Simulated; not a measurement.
**CH₅AlO···AsH₃: density, localisation and related maps**

```xyz
12

Al   -0.9061    0.7786    0.1514
H    -2.2065    0.2160   -0.6072
C     0.7128    1.4251   -0.7399
O    -1.0028    1.0663    1.8558
H    -0.4355   -1.4346   -0.0856
As    0.9393   -2.0001    0.3879
H     0.5562    2.4706   -1.0867
H     0.9820    0.8293   -1.6382
H     1.5826    1.4373   -0.0504
H    -1.8130    0.8872    2.3582
H     0.2869   -3.3895    0.5356
H     1.3044   -2.2858   -1.0806
```

The calculation used an electronic-structure code, RKS PBE-D4/def2-SVP.

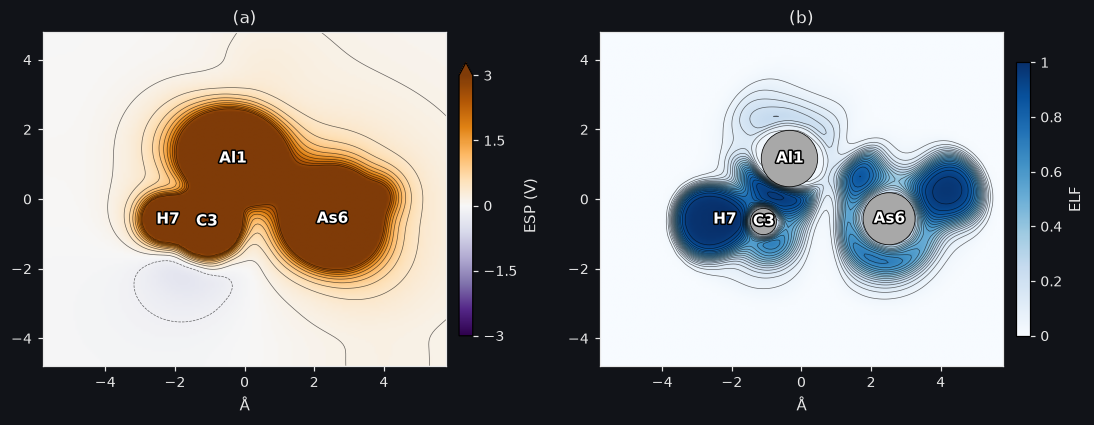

Figure 1. (a) molecular electrostatic potential; (b) electron localisation function on the plane of atoms Al1, C3 and H7. Grey discs cover the atomic cores in the ELF map.

What does the map show?

Answer.
- The plane passes through Al, C, As and H nuclei.
- C–Al (1.96 Å): the ELF peaks at about 0.95 between the atoms (a polar covalent bond).
- C–H (1.11 Å): the ELF climbs to about 1 towards the hydrogen, as it does in any bond to H: a covalent bond by its length.
- Outside the dense part of the complex the potential is most negative (−0.4 V) near C3.

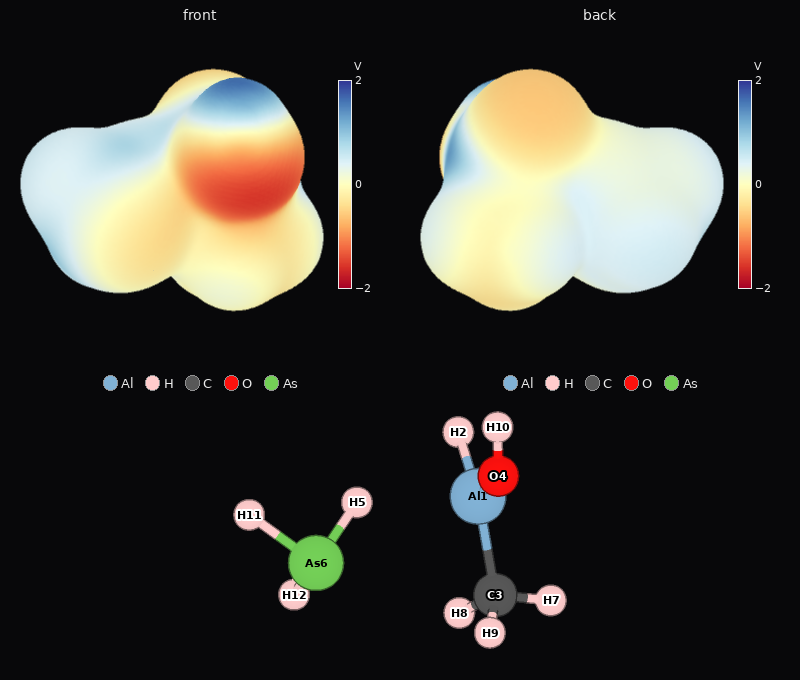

Figure 2. The molecular electrostatic potential painted on the density surface at 0.001 e/bohr³, seen from the front and from behind; the colour scale runs from red (negative) to blue (positive). The bare structure is drawn below in the same view.

Describe the electrostatic potential map.

Answer. The most negative region (about −1.5 V) lies over O4, the most positive (about +1.5 V) over H10. O4 is a likely acceptor of a hydrogen bond.

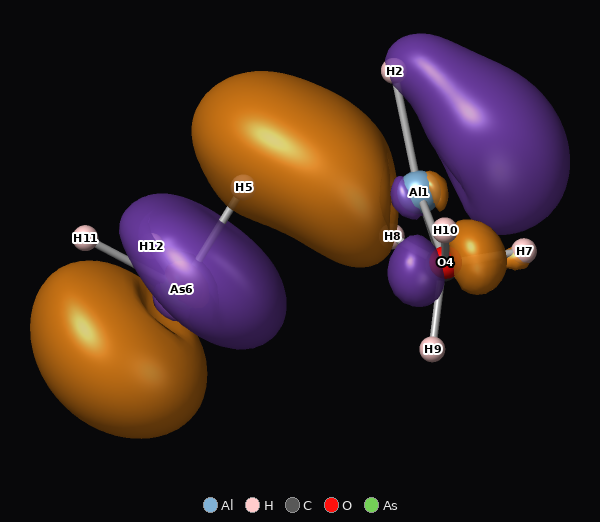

Figure 3. The LUMO at ±0.1 Å⁻³ᐟ² (orange and purple are the two phases), seen from one side.

Where does this orbital lie, and at what energy?

Answer. It lies mainly on As6 (about 40 %), Al1 (about 30 %) and H5 (about 15 %). Its energy is −1.28 eV.

Cost: the PBE-D4/def2-SVP relaxation behind this (12 atoms in its input) took 43 s of wall time on 2 threads of Arm Neoverse V2, with a peak memory of 0.16 GiB. Command: `dft run input.yaml --threads 2 --pin off --max-ram 3072MiB --backend cpu --events-out ev --progress --plain --runs-dir out`. The host was shared, so the time is rough. The program was a development build.
